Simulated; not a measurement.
# Run report: GaSbC, geometry relaxation (part 1 of 3)

The run: geometry relaxation of GaSbC (slab, 3 atoms in the cell). Method and program: DFT PBE+D3(BJ), scalar-relativistic, plane waves, PAW, PAW set soft_1, spin-polarised.

The input holds or restrains some coordinates. Forces given for the steps count only the free coordinates. Figures and captions count atoms from 1; the log counts them from 0 in places.

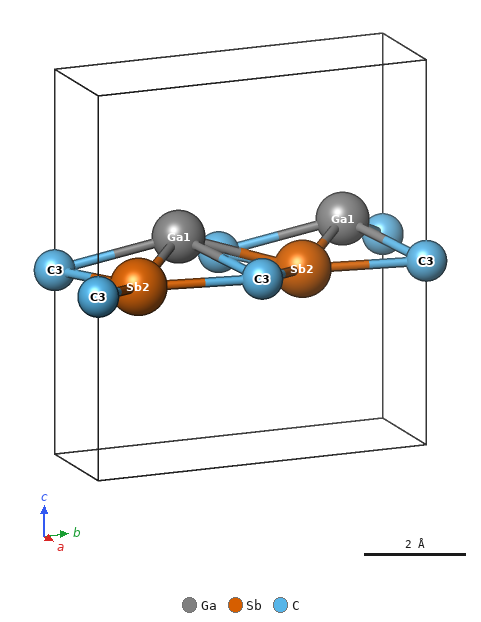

The structure as given in the input (ball-and-stick view of the 1 × 2 repeat of the cell, with the vacuum cut short, seen slightly off an axis; atoms are numbered from 1 in the order of the input). An atom can appear more than once, as a periodic image. Near neighbours in the periodic cell (some may lie outside the picture): Ga has 3 C at 2.58 Å and 3 Sb at 2.61 Å; Sb has 3 C at 2.51 Å and 3 Ga at 2.61 Å; C has 3 Ga at 2.58 Å and 3 Sb at 2.51 Å.

## The input
```yaml
crystal:
  lattice:
    - [4.3491655393, 0.0, 0.0]
    - [-2.1745827696, 3.7664878423, 0.0]
    - [0.0, 0.0, 16.2051452598]
  atoms:
    - { symbol: Ga, position: [0.3333333333, 0.6666666667, 0.2903488481] }
    - { symbol: Sb, position: [0.6666666667, 0.3333333333, 0.2468351833] }
    - { symbol: C, position: [1.0, 1.0, 0.2528309585], spin: 2.0 }
basis:
  ecutwfc: 420
kpoints:
  mp_grid: { grid: [6, 6, 1] }
hamiltonian:
  xc: pbe
  pseudopotentials: { kind: paw, paw: { folder: soft_1 } }
  dispersion: d3bj
scf:
  occupations: { method: gaussian, width: 0.05 }
output:
  forces: true
  eigenvalues: true
  populations: true
magnetization:
  spin_polarized: true
relax:
  adjacent_minimum: "off"
  f_tol: 0.025
  max_steps: 16
  constraints: [{ sites: [0, 1] }, { sites: [2], fix: xy }]
efield:
  axis: 3
  dipole_correction: true
  ramp_width: 0.04
```

Command:
```bash
dft run input.yaml --threads 1 --pin off --max-ram 3072MiB --backend cpu --events-out ev --progress --plain --runs-dir out
```

## Log
```
Engine: dft, x86_64-unknown-linux-gnu
Pseudopotentials: kind: paw
Pseudopotential: Ga, paw, valence charge 13, recommended cutoff 420 eV (normal), [file]
Pseudopotential: Sb, paw, valence charge 15, recommended cutoff 420 eV (normal), [file]
Pseudopotential: C, paw, valence charge 4, recommended cutoff 420 eV (normal), [file]
Functional definition: PBE
  parameter kappa = 0.804
  parameter beta = 0.06672455060314922
  exchange = pbe_x(kappa = kappa, mu = beta*pi^2/3)
  correlation = pbe_c(beta = beta)
Crystal: 3 atoms, lattice volume = 265.458 Å³
Basis set: ecut = 420 eV, 5209 PW (Γ), exchange–correlation on 60×60×240 points (8 copies of the dense FFT grid, shifted against one another)
Bands: 21, of which v1, the nominal top of the filled ones, is band 16 counted from 1 (15 counted from 0)
Symmetry: 6 space group operations
k-points: 7 of 36 (time reversal used)
Non-local potential: Ga, projectors of the file, l = 0: 2, l = 1: 2, l = 2: 3, l = 3: 1
Non-local potential: Sb, projectors of the file, l = 0: 2, l = 1: 2, l = 2: 2, l = 3: 1
Non-local potential: C, projectors of the file, l = 0: 2, l = 1: 2, l = 2: 1
PAW form: soft (Blöchl's): semilocal exchange-correlation on the pseudo side does not see the compensation charge
PAW one-centre angular grid: Ga, 590 points (default); XC on 64 Gauss nodes
PAW one-centre angular grid: Sb, 590 points (default); XC on 64 Gauss nodes
PAW one-centre angular grid: C, 110 points (default); XC on 64 Gauss nodes
Initial density: superposition of atomic densities (neutral atoms: chi_scale 0, normalization atom)
Starting moments: Σ|m| = 2 μB on 1 of 3 sites
Initial wavefunctions: pseudopotential atomic-orbital guess
Functional: x = pbe(κ = 0.804, μ = 0.2195149727645171), c = pbe(β = 0.06672455060314922)
SCF iter   1: F=—  HF=-10513.586615 eV  |F-HF|=—  |Δ(HF+E_count)|=         —  Δρ=2.22e-2 (↑6.66e-3 ↓2.22e-2)  dr2=4.54e0  dr2_m=2.05e-1  M=1.055 μB ∫|m|=1.170 μB  β_m=0.30  ethr=3.10e-3  p=0.000 e·Å  D=7.80e-7 V/Å  ΔV_dip=-0.00 eV  dr2_dipole=1.68e-2  V_vac-E_F(+/−)=5.78/5.78 eV  ⟨swp⟩=8.6  Hψ=1650  notcnv=0
efield: sawtooth ramp at fractional position 0.7486 (placed from the atoms, in the widest stretch of the axis that holds none; the zero of the levels goes with the place), width 0.0400; the density the first Hamiltonian is built on has a dipole p = 0.000 e·Å; the dipole correction subtracts the counter field D = 7.80e-7 V/Å, which shifts the + side's vacuum level by -0.00 eV against the − side's; the planar-averaged density in the ramp window peaks in size at 3.3e-6 e/Å³
preconditioner: auto → Resta (q_TF=auto, 1.918 Å⁻¹)  ε∞=1.7  [insulator: Δε(μ)=0.240 eV  Ē_g=12.526 eV  σ=0.050 eV  W_gap=0.63  n_scr=38 (ndim 8)  ℏωp=10.7 eV  f_vac=0.691  D(μ)=2.73/eV (n_scr^D=6)  ε∞_Penn≈1.7  vacuum switching on, ρ_ref=1.1e-2 e/Å³]
spin=Collinear: Resta preconditioning applied to the charge; magnetization (m = ρ↑ − ρ↓) channel mixes plain (no charge-response kernel on spin).
SCF iter   2: F=—  HF=-10512.918872 eV  |F-HF|=—  |Δ(HF+E_count)|=   6.68e-1  Δρ=1.20e-2 (↑1.20e-2 ↓8.61e-3)  dr2=2.40e-1  dr2_m=2.22e-1  M=0.889 μB ∫|m|=0.972 μB  β_m=0.30  ethr=3.10e-3  p=0.043 e·Å  D=2.91e-2 V/Å  ΔV_dip=-0.47 eV  dr2_dipole=6.41e-3  V_vac-E_F(+/−)=4.71/5.18 eV  ⟨swp⟩=3.1  Hψ=580  notcnv=0  defer=7  κ⁻¹=1.0e0(r=1)
preconditioner: auto → LDOS  [metal: Δε(μ)=0.029 eV  Ē_g=12.735 eV  σ=0.050 eV  W_gap=0.31  n_scr=38 (ndim 8)  ℏωp=10.7 eV  f_vac=0.697  D(μ)=5.57/eV (n_scr^D=40)]
spin=Collinear: LDOS preconditioning applied to the charge; magnetization (m = ρ↑ − ρ↓) channel mixes plain (no charge-response kernel on spin).
SCF iter   3: F=—  HF=-10513.001592 eV  |F-HF|=—  |Δ(HF+E_count)|=   8.27e-2  Δρ=8.09e-3 (↑8.09e-3 ↓7.33e-3)  dr2=1.11e-1  dr2_m=1.29e-1  M=0.889 μB ∫|m|=0.950 μB  β_m=0.30  ethr=7.49e-4  p=0.039 e·Å  D=2.64e-2 V/Å  ΔV_dip=-0.43 eV  dr2_dipole=1.86e-3  V_vac-E_F(+/−)=4.60/5.03 eV  ⟨swp⟩=2.0  Hψ=394  notcnv=0  defer=8  κ⁻¹=3.6e-3(r=2)
SCF iter   4: F=—  HF=-10513.044548 eV  |F-HF|=—  |Δ(HF+E_count)|=   4.30e-2  Δρ=6.44e-3 (↑6.44e-3 ↓5.65e-3)  dr2=1.13e-2  dr2_m=8.72e-2  M=0.833 μB ∫|m|=0.887 μB  β_m=0.30  ethr=3.47e-4  p=0.039 e·Å  D=2.65e-2 V/Å  ΔV_dip=-0.43 eV  dr2_dipole=1.25e-4  V_vac-E_F(+/−)=4.15/4.58 eV  ⟨swp⟩=3.3  Hψ=445  notcnv=0  defer=8  κ⁻¹=2.1e-4(r=3)
SCF iter   5: F=—  HF=-10513.091823 eV  |F-HF|=—  |Δ(HF+E_count)|=   4.73e-2  Δρ=6.28e-3 (↑6.28e-3 ↓5.99e-3)  dr2=7.71e-3  dr2_m=8.92e-2  M=0.575 μB ∫|m|=0.695 μB  β_m=0.30  ethr=3.53e-5  p=0.037 e·Å  D=2.53e-2 V/Å  ΔV_dip=-0.41 eV  dr2_dipole=1.71e-4  V_vac-E_F(+/−)=4.11/4.52 eV  ⟨swp⟩=2.4  Hψ=464  notcnv=0  defer=8  κ⁻¹=1.6e-4(r=4)
SCF iter   6: F=—  HF=-10513.141897 eV  |F-HF|=—  |Δ(HF+E_count)|=   5.01e-2  Δρ=6.99e-3 (↑6.99e-3 ↓6.46e-3)  dr2=2.21e-2  dr2_m=1.03e-1  M=0.273 μB ∫|m|=0.563 μB  β_m=0.30  ethr=2.41e-5  p=0.037 e·Å  D=2.53e-2 V/Å  ΔV_dip=-0.41 eV  dr2_dipole=2.41e-4  V_vac-E_F(+/−)=4.10/4.51 eV  ⟨swp⟩=2.0  Hψ=377  notcnv=0  defer=8  κ⁻¹=8.5e-5(r=5)
SCF iter   7: F=—  HF=-10513.197892 eV  |F-HF|=—  |Δ(HF+E_count)|=   5.60e-2  Δρ=6.12e-3 (↑6.12e-3 ↓5.45e-3)  dr2=3.42e-2  dr2_m=7.04e-2  M=0.222 μB ∫|m|=0.484 μB  β_m=0.30  ethr=2.41e-5  p=0.036 e·Å  D=2.48e-2 V/Å  ΔV_dip=-0.40 eV  dr2_dipole=2.24e-4  V_vac-E_F(+/−)=3.99/4.39 eV  ⟨swp⟩=2.8  Hψ=442  notcnv=0  defer=8  κ⁻¹=2.1e-5(r=6)
SCF iter   8: F=—  HF=-10513.242509 eV  |F-HF|=—  |Δ(HF+E_count)|=   4.46e-2  Δρ=5.75e-3 (↑5.75e-3 ↓4.45e-3)  dr2=6.63e-2  dr2_m=4.39e-2  M=0.222 μB ∫|m|=0.412 μB  β_m=0.30  ethr=2.41e-5  p=0.035 e·Å  D=2.41e-2 V/Å  ΔV_dip=-0.39 eV  dr2_dipole=1.41e-4  V_vac-E_F(+/−)=3.84/4.23 eV  ⟨swp⟩=2.2  Hψ=457  notcnv=0  defer=8  κ⁻¹=6.3e-6(r=7)
SCF iter   9: F=—  HF=-10513.282234 eV  |F-HF|=—  |Δ(HF+E_count)|=   3.97e-2  Δρ=5.92e-3 (↑5.92e-3 ↓4.49e-3)  dr2=1.24e-1  dr2_m=2.73e-2  M=0.222 μB ∫|m|=0.355 μB  β_m=0.57  ethr=2.41e-5  p=0.033 e·Å  D=2.27e-2 V/Å  ΔV_dip=-0.37 eV  dr2_dipole=9.57e-5  V_vac-E_F(+/−)=3.74/4.10 eV  ⟨swp⟩=2.4  Hψ=501  notcnv=0  defer=10
Mixer restart at iter 9: flushing history
spin-set hold released at iteration 9 (site moments contracting): the magnetisation degrees of freedom join the quasi-Newton model from the next iteration; the mixer history was flushed
SCF iter  10: F=—  HF=-10513.282432 eV  |F-HF|=—  |Δ(HF+E_count)|=   1.98e-4  Δρ=3.90e-3 (↑3.90e-3 ↓2.98e-3)  dr2=6.18e-2  dr2_m=1.05e-2  M=0.222 μB ∫|m|=0.289 μB  β_m=0.59  ethr=2.41e-5  p=0.034 e·Å  D=2.31e-2 V/Å  ΔV_dip=-0.37 eV  dr2_dipole=5.69e-6  V_vac-E_F(+/−)=3.78/4.15 eV  ⟨swp⟩=2.5  Hψ=466  notcnv=0  defer=8
density mixer auto → msr1: a metal under ldos (density of states about μ 0.95 of a free-electron gas's, 38 screened modes)
SCF iter  11: F=—  HF=-10513.277903 eV  |F-HF|=—  |Δ(HF+E_count)|=   4.53e-3  Δρ=6.09e-4 (↑6.09e-4 ↓5.42e-4)  dr2=3.31e-3  dr2_m=2.90e-4  M=0.182 μB ∫|m|=0.195 μB  β_m=0.73  ethr=2.41e-5  p=0.038 e·Å  D=2.61e-2 V/Å  ΔV_dip=-0.42 eV  dr2_dipole=5.85e-5  V_vac-E_F(+/−)=3.92/4.34 eV  ⟨swp⟩=4.0  Hψ=668  notcnv=0  defer=8
SCF iter  12: F=—  HF=-10513.279135 eV  |F-HF|=—  |Δ(HF+E_count)|=   1.23e-3  Δρ=2.72e-4 (↑2.57e-4 ↓2.72e-4)  dr2=4.70e-4  dr2_m=8.70e-5  M=0.184 μB ∫|m|=0.192 μB  β_m=0.74  ethr=1.04e-5  p=0.035 e·Å  D=2.41e-2 V/Å  ΔV_dip=-0.39 eV  dr2_dipole=1.75e-5  V_vac-E_F(+/−)=3.98/4.38 eV  ⟨swp⟩=2.3  Hψ=468  notcnv=0  defer=7
SCF iter  13: F=—  HF=-10513.279401 eV  |F-HF|=—  |Δ(HF+E_count)|=   2.66e-4  Δρ=1.01e-4 (↑9.70e-5 ↓1.01e-4)  dr2=1.78e-5  dr2_m=1.93e-5  M=0.181 μB ∫|m|=0.189 μB  β_m=0.79  ethr=1.47e-6  p=0.036 e·Å  D=2.47e-2 V/Å  ΔV_dip=-0.40 eV  dr2_dipole=8.82e-7  V_vac-E_F(+/−)=3.99/4.39 eV  ⟨swp⟩=2.1  Hψ=496  notcnv=0  defer=7
SCF iter  14: F=—  HF=-10513.279452 eV  |F-HF|=—  |Δ(HF+E_count)|=   5.17e-5  Δρ=5.95e-5 (↑5.95e-5 ↓5.59e-5)  dr2=4.33e-6  dr2_m=6.82e-6  M=0.181 μB ∫|m|=0.189 μB  β_m=0.80  ethr=4.88e-8  p=0.036 e·Å  D=2.45e-2 V/Å  ΔV_dip=-0.40 eV  dr2_dipole=7.44e-10  V_vac-E_F(+/−)=3.99/4.39 eV  ⟨swp⟩=11.4  Hψ=1559  notcnv=0
SCF iter  15: F=—  HF=-10513.279468 eV  |F-HF|=—  |Δ(HF+E_count)|=   1.56e-5  Δρ=3.54e-5 (↑3.29e-5 ↓3.54e-5)  dr2=1.64e-6  dr2_m=2.39e-6  M=0.180 μB ∫|m|=0.188 μB  β_m=0.81  ethr=1.35e-8  p=0.036 e·Å  D=2.45e-2 V/Å  ΔV_dip=-0.40 eV  dr2_dipole=4.84e-8  V_vac-E_F(+/−)=3.99/4.39 eV  ⟨swp⟩=7.3  Hψ=1298  notcnv=0
SCF iter  16: F=—  HF=-10513.279473 eV  |F-HF|=—  |Δ(HF+E_count)|=   5.08e-6  Δρ=2.22e-5 (↑1.83e-5 ↓2.22e-5)  dr2=1.01e-6  dr2_m=8.67e-7  M=0.178 μB ∫|m|=0.187 μB  β_m=0.90  ethr=5.13e-9  p=0.036 e·Å  D=2.46e-2 V/Å  ΔV_dip=-0.40 eV  dr2_dipole=6.41e-8  V_vac-E_F(+/−)=3.99/4.39 eV  ⟨swp⟩=6.4  Hψ=1237  notcnv=0
SCF iter  17: F=—  HF=-10513.279475 eV  |F-HF|=—  |Δ(HF+E_count)|=   2.13e-6  Δρ=1.23e-5 (↑9.88e-6 ↓1.23e-5)  dr2=6.19e-7  dr2_m=2.06e-7  M=0.177 μB ∫|m|=0.185 μB  β_m=0.86  ethr=3.16e-9  p=0.036 e·Å  D=2.45e-2 V/Å  ΔV_dip=-0.40 eV  dr2_dipole=3.04e-10  V_vac-E_F(+/−)=3.99/4.39 eV  ⟨swp⟩=6.4  Hψ=1178  notcnv=0
SCF iter  18: F=—  HF=-10513.279475 eV  |F-HF|=—  |Δ(HF+E_count)|=   3.21e-7  Δρ=3.22e-6 (↑3.22e-6 ↓3.03e-6)  dr2=6.67e-8  dr2_m=1.58e-8  M=0.176 μB ∫|m|=0.184 μB  β_m=0.93  ethr=1.93e-9  p=0.036 e·Å  D=2.45e-2 V/Å  ΔV_dip=-0.40 eV  dr2_dipole=1.40e-9  V_vac-E_F(+/−)=3.99/4.39 eV  ⟨swp⟩=5.4  Hψ=1077  notcnv=0
SCF iter  19: F=-10513.279475 eV  HF=-10513.279475 eV  |F-HF|=1.79e-8  |Δ(HF+E_count)|=   7.07e-8  Δρ=1.33e-6 (↑8.21e-7 ↓1.33e-6)  dr2=5.26e-9  dr2_m=1.45e-9  M=0.176 μB ∫|m|=0.184 μB  ethr=2.08e-10  p=0.036 e·Å  D=2.45e-2 V/Å  ΔV_dip=-0.40 eV  dr2_dipole=7.48e-12  V_vac-E_F(+/−)=3.99/4.39 eV  ⟨swp⟩=5.0  Hψ=848  notcnv=0
SCF 1 converged in 19 iterations: F = -10513.279475 eV  dr2 = 5.26e-9
  greatest PAW one-centre occupation: 0.996 electrons in one spin orbital (limit 2), on the Sb atom at site 1 (counted from 0), in its partial waves of l = 2
relax step   1: F+E_penalty+E_count = -10513.27947543 eV  Δ(F+E_penalty+E_count) = +0.000e0 eV  max|allowed force component| = 9.868e-2 eV/Å  Δτ_max = 0.0000 Å  (19 SCF iters, dr2 threshold 1.56e-5 eV, accepted)
Initial density: handed on by an earlier stage of this run
Starting moments: Σ|m| = 2 μB on 1 of 3 sites; this step starts from the density that it was given
Initial wavefunctions: those handed on with the density
iter 1 solved again at ethr=1.79e-5 eV; its pass at ethr=3.10e-3 eV (dr2=5.73e-3 eV) is discarded
```

The PBE+D3(BJ) relaxation behind this (3 atoms in its input) took 39 s on one thread of Intel Xeon 6975P-C (Granite Rapids), with a peak memory of 0.5 GiB. The host was shared, so the time is rough. The program was a development build.
